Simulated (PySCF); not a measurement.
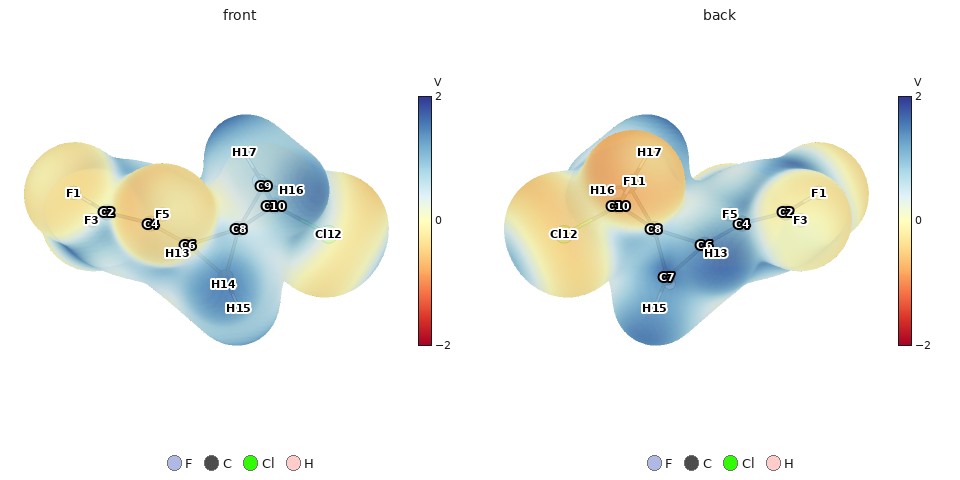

Figure 1: C7H5ClF4. The molecular electrostatic potential painted on the density surface at 0.004 e/bohr³, seen from the front and from behind; the colour scale runs from red (negative) to blue (positive).

Geometry: PBE0-D3(BJ)/def2-SVP.

All numbers below come from PySCF, PBE0/pcSseg-1, SCF density, gas phase, non-relativistic.

```xyz
17

F     2.2229    1.1815   -3.0504
C     2.0490    0.5933   -1.8958
F     3.1677    0.4903   -1.2153
C     0.8801    0.1363   -1.4438
F    -0.2042    0.2818   -2.2116
C     0.6684   -0.5059   -0.1406
C    -0.4223   -1.5536    0.0204
C    -0.5806   -0.2143    0.6081
C    -1.5860    0.8870    0.6787
C    -0.8846    0.3857    1.9046
F     0.0385    1.1794    2.4752
Cl   -1.7612   -0.5448    3.1056
H     1.5789   -0.6332    0.4505
H    -1.0211   -1.7911   -0.8629
H    -0.2206   -2.3888    0.6968
H    -2.6430    0.6380    0.5519
H    -1.2805    1.8759    0.3221
```

**Where is the surface potential most negative and most positive?**

The most negative region (about −0.8 V) lies over F11, the most positive (about +1.6 V) over C2, C6 and H13. Cl12 shows a σ-hole: about +0.9 V at the tip opposite its bond, against about −0.3 V on its flanks.

Timing: the PBE0/pcSseg-1 NMR shielding run behind this (17 atoms in its input) took 32 s of wall time on 2 threads of Intel Xeon Platinum 8488C, with a peak memory of 1.9 GiB. The host was shared, so the time is rough.
